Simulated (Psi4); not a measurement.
# wB97X-V/6-31G(d) (spherical functions) run of C4H8O2 (1,3-dioxane)

Aim: the vertical ionisation energy of C4H8O2 (1,3-dioxane) at wB97X-V/6-31G* (spherical functions), from 2 runs. 

The results are computed with Psi4 1.11.

1 further run of the same task is left out (set aside as unsound or not needed).

**1. The system as given**

C4H8O2 has 14 atoms, charge 0, and is taken as a singlet. SMILES: `C1COCOC1`. The coordinates come from a PBE0-D4/def2-TZVP relaxation. This is one conformer, not always the lowest.

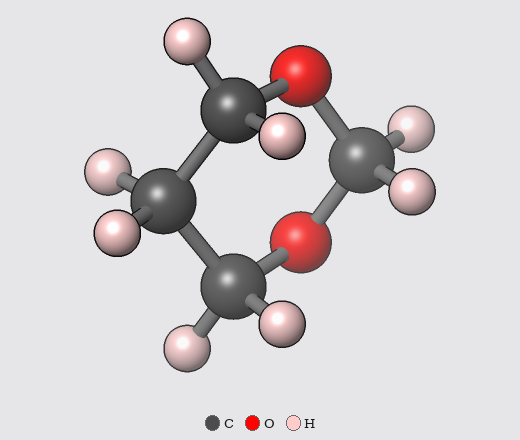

The structure, seen from a chosen angle (carbon dark grey, oxygen red, hydrogen pink).

**2. The energy at wB97X-V/6-31G(d) (spherical functions)**

The input, c4h8o2.xyz:

```xyz
14
C4H8O2
C     -1.114250     0.282820    -0.376250
C      0.009610     1.280180    -0.161890
O      1.240390     0.735410    -0.595240
C      1.507660    -0.466310     0.059040
O      0.549240    -1.447800    -0.189510
C     -0.723160    -1.034520     0.268270
H     -1.267540     0.132130    -1.448230
H     -2.047630     0.658190     0.053600
H     -0.144240     2.199400    -0.728650
H      0.081120     1.544040     0.905890
H      1.572920    -0.284480     1.148700
H      2.458190    -0.837990    -0.321750
H     -1.421490    -1.835220     0.021130
H     -0.700790    -0.925880     1.364900
```

The input, c4h8o2.py:

```python
import psi4

psi4.set_memory('2200 MB')
psi4.set_num_threads(1)
psi4.set_output_file('psi4.out', False)

with open('c4h8o2.xyz') as f:
    atoms = ''.join(f.readlines()[2:])
molecule = psi4.geometry('0 1\n' + atoms + 'symmetry c1\nno_reorient\nno_com')

options = {'basis': '6-31G*', 'reference': 'rks', 'puream': True, 'e_convergence': 1e-09, 'd_convergence': 1e-08, 'scf_type': 'pk', 'dft_radial_points': 99, 'dft_spherical_points': 590}
psi4.set_options(options)

energy_value, wavefunction = psi4.energy("WB97X-V", molecule=molecule, return_wfn=True)
print(f'total energy {energy_value:.8f} hartree = {energy_value * 27.211386:.5f} eV')
```

The run is started by

```console
python c4h8o2.py
```

psi4.out:

```text
[...]
  Running in c1 symmetry.
[...]
  Nuclear repulsion =  266.505431584842597
[...]
  Multiplicity = 1
[...]
  Nalpha       = 24
  Nbeta        = 24
[...]
    Number of basis functions: 100
[...]
   @RKS iter   1:  -307.43714303771344   -3.92294e-01   5.30208e-03 ADIIS/DIIS
[...]
   @RKS iter  11:  -307.57373233383515   -2.84217e-12   6.95672e-09 DIIS
[...]
    Orbital Energies [Eh]
    ---------------------
    Doubly Occupied:
       1A    -19.231343     2A    -19.231316     3A    -10.362883
       4A    -10.324003     5A    -10.323995     6A    -10.275687
       7A     -1.210582     8A     -1.137635     9A     -0.928513
      10A     -0.804031    11A     -0.800733    12A     -0.703045
      13A     -0.634882    14A     -0.604368    15A     -0.587089
      16A     -0.566816    17A     -0.552628    18A     -0.513603
      19A     -0.503774    20A     -0.459705    21A     -0.426229
      22A     -0.420264    23A     -0.367908    24A     -0.361543
[...]
  @RKS Final Energy:  -307.57373233383515
   => Energetics <=
    Nuclear Repulsion Energy =            266.5054315848425972
    One-Electron Energy =                -946.1853886715525732
    Two-Electron Energy =                 400.9944348948017705
    DFT Exchange-Correlation Energy =     -29.0723214701922075
    Empirical Dispersion Energy =           0.0000000000000000
    VV10 Nonlocal Energy =                  0.1841113282651942
    Total Energy =                       -307.5737323338351530
[...]
 Multipole Moments:
 ------------------------------------------------------------------------------------
     Multipole            Electronic (a.u.)      Nuclear  (a.u.)        Total (a.u.)
 ------------------------------------------------------------------------------------
 L = 1.  Multiply by 2.5417464519 to convert [e a0] to [Debye]
 Dipole X            :        -21.2228711           20.6485460           -0.5743251
 Dipole Y            :          9.1071389           -8.8361893            0.2709497
 Dipole Z            :         12.8523096          -12.3727739            0.4795356
 Magnitude           :                                                    0.7957496
[...]
```

Standard output:

```text
total energy -307.57373233 hartree = -8369.50755 eV
```

It took 5.5 min on 1 thread of Intel Xeon Platinum 8375C at 2.90GHz (Ice Lake), shared host; peak memory 1.2 GiB.

**3. The doublet cation, same level**

The input, job.json:

```json
{
  "schema_name": "qcschema_input",
  "schema_version": 1,
  "molecule": {
    "schema_name": "qcschema_molecule",
    "schema_version": 2,
    "symbols": ["C", "C", "O", "C", "O", "C", "H", "H", "H", "H", "H", "H", "H", "H"],
    "geometry": [-2.10562733, 0.53445234, -0.71100945, 0.01816027, 2.41918959, -0.30592776, 2.34399739, 1.38972349, -1.12484058, 2.84906449, -0.88119819, 0.11156943, 1.03791318, -2.73594548, -0.358122, -1.36657434, -1.95495947, 0.50695683, -2.39530345, 0.24968951, -2.73675807, -3.8694599, 1.24379884, 0.10128932, -0.2725741, 4.15626364, -1.37694894, 0.15329458, 2.91781273, 1.711884, 2.97238802, -0.53758929, 2.1707284, 4.64530586, -1.5835716, -0.60801938, -2.68622679, -3.46806318, 0.03992991, -1.32430117, -1.74965962, 2.57928719],
    "molecular_charge": 1,
    "molecular_multiplicity": 2,
    "fix_symmetry": "c1"
  },
  "driver": "energy",
  "model": {
    "method": "wb97x-v",
    "basis": "6-31G*"
  },
  "keywords": {
    "reference": "uks",
    "puream": true,
    "e_convergence": 1e-09,
    "d_convergence": 1e-08,
    "scf_type": "pk",
    "dft_radial_points": 99,
    "dft_spherical_points": 590,
    "maxiter": 100
  }
}
```

The run is started by

```console
psi4 --qcschema job.json -n 1 --memory 2200MB
```

stdout:

```text
[...]
  Running in c1 symmetry.
[...]
  Nuclear repulsion =  266.505431739162987
[...]
  Multiplicity = 2
[...]
  Nalpha       = 24
  Nbeta        = 23
[...]
    Number of basis functions: 100
[...]
   @UKS iter   1:  -307.11675198511711   -7.19034e-02   3.95589e-03 DIIS/ADIIS
[...]
   @UKS iter  22:  -307.20363921645821    3.41061e-13   9.74425e-09 DIIS
[...]
   @S^2 Observed:                7.565546818E-01
[...]
    Orbital Energies [Eh]
    ---------------------
    Alpha Occupied:
       1A    -19.535992     2A    -19.535958     3A    -10.615249
       4A    -10.545459     5A    -10.545447     6A    -10.486203
       7A     -1.493344     8A     -1.423367     9A     -1.158368
      10A     -1.049543    11A     -1.040050    12A     -0.947045
      13A     -0.875131    14A     -0.864274    15A     -0.834050
      16A     -0.798712    17A     -0.798179    18A     -0.750229
      19A     -0.745077    20A     -0.688063    21A     -0.678188
      22A     -0.672583    23A     -0.638321    24A     -0.623792
    Alpha Virtual:
      25A     -0.017509    26A     -0.001566    27A      0.009457
[...]
  @UKS Final Energy:  -307.20363921645821
   => Energetics <=
    Nuclear Repulsion Energy =            266.5054317391629866
    One-Electron Energy =                -934.4620209519982836
    Two-Electron Energy =                 389.4384512121255284
    DFT Exchange-Correlation Energy =     -28.8671657519103100
    Empirical Dispersion Energy =           0.0000000000000000
    VV10 Nonlocal Energy =                  0.1816645361618360
    Total Energy =                       -307.2036392164582139
[...]
 Multipole Moments:
 ------------------------------------------------------------------------------------
     Multipole            Electronic (a.u.)      Nuclear  (a.u.)        Total (a.u.)
 ------------------------------------------------------------------------------------
 L = 1.  Multiply by 2.5417464519 to convert [e a0] to [Debye]
 Dipole X            :          3.0452861           -3.3562657           -0.3109797
 Dipole Y            :         -1.2065066            1.4583677            0.2518611
 Dipole Z            :         -1.3040437            2.1302273            0.8261836
 Magnitude           :                                                    0.9179988
[...]
```

The result, in JSON:

```text
{
 "driver": "energy",
 "model": {
  "method": "wb97x-v",
  "basis": "6-31G*"
 },
 "success": true,
 "return_result": -307.2036392164582,
 "properties": {
  "calcinfo_nbasis": 100,
  "calcinfo_nmo": 100,
  "calcinfo_nalpha": 24,
  "calcinfo_nbeta": 23,
  "calcinfo_natom": 14,
  "nuclear_repulsion_energy": 266.505431739163,
  "return_energy": -307.2036392164582,
  "scf_one_electron_energy": -934.4620209519983,
  "scf_two_electron_energy": 389.4384512121255,
  "scf_vv10_energy": 0.181664536161836,
  "scf_xc_energy": -28.86716575191031,
  "scf_dipole_moment": [-0.31097965110417203, 0.2518611452921715, 0.8261835917991882],
  "scf_total_energy": -307.2036392164582,
  "scf_iterations": 22
 }
}
```

Wall time 11 min (1 thread of Intel Xeon Platinum 8375C at 2.90GHz (Ice Lake), shared host); peak memory 1.2 GiB.

**4. Summary of results**

At wB97X-V/6-31G* (spherical functions):

| quantity | value |
| --- | --- |
| singlet C4H8O2: total energy | -307.57373 Eh |
| singlet C4H8O2: dipole moment | 2.02 D |
| singlet C4H8O2: HOMO energy | -9.84 eV |
| singlet C4H8O2: LUMO energy | 5.06 eV |
| singlet C4H8O2: HOMO–LUMO gap | 14.90 eV |
| doublet cation: total energy | -307.20364 Eh |
| doublet cation: HOMO energy (highest over α and β) | -15.96 eV |
| doublet cation: LUMO energy (lowest over α and β) | -10.14 eV |
| doublet cation: ⟨S²⟩ | 0.757 |
| vertical ionisation energy (to the doublet cation) | 10.071 eV |

What this shows: Removing an electron at fixed nuclei costs 10.07 eV (972 kJ/mol). The negative HOMO energy of the first species, 9.84 eV, lies 0.23 eV below that difference.
